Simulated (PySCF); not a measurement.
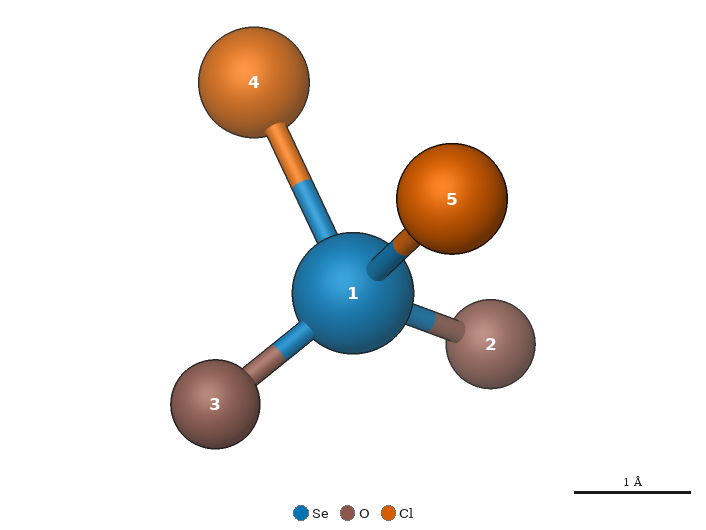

Numbered structure. The geometry was computed by an optimisation with PBE0/def2-SVP.

Estimate the angles O2–Se1–O3, O2–Se1–Cl4, Cl4–Se1–Cl5.

| angle | degrees |
| --- | --- |
| O2–Se1–O3 | 123.4 |
| O2–Se1–Cl4 | 108.0 |
| Cl4–Se1–Cl5 | 98.6 |

Timing: the run behind this (5 atoms in its input) took 56 s on 4 threads (processor not recorded).
